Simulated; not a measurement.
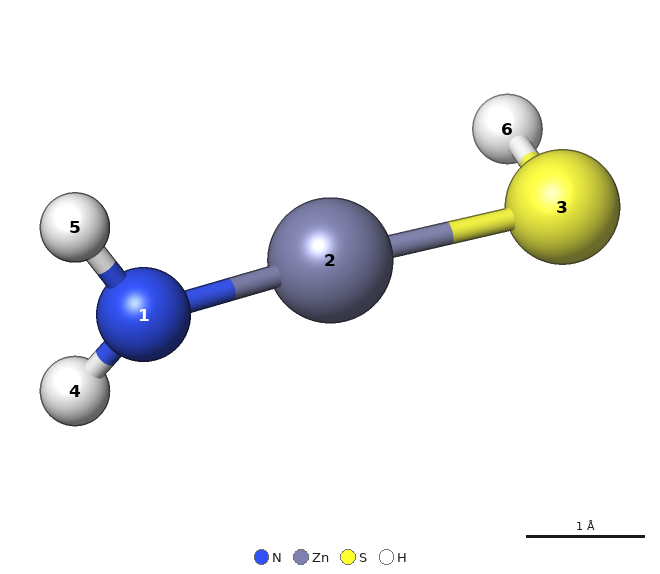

Orthographic view with a scale bar. The geometry was computed by an optimisation with PBE0-D4/def2-TZVP. No frequency run is at hand to confirm it as a minimum.

Write Cartesian coordinates in Å in the frame of the picture: x to the right, y up, z towards the viewer, origin at the mean of the atomic positions.

```xyz
6
H3NSZn
N   -1.18  -0.51   0.82
Zn   0.41  -0.05   0.08
S    2.39   0.41  -0.66
H   -1.76  -1.16   0.31
H   -1.77   0.23   1.18
H    1.92   1.07  -1.73
```

The PBE0-D4/def2-TZVP relaxation behind this (6 atoms in its input) took 31 s (wall time) on 2 threads of Arm Neoverse V1. The host was shared, so the time is rough. The program was a development build.
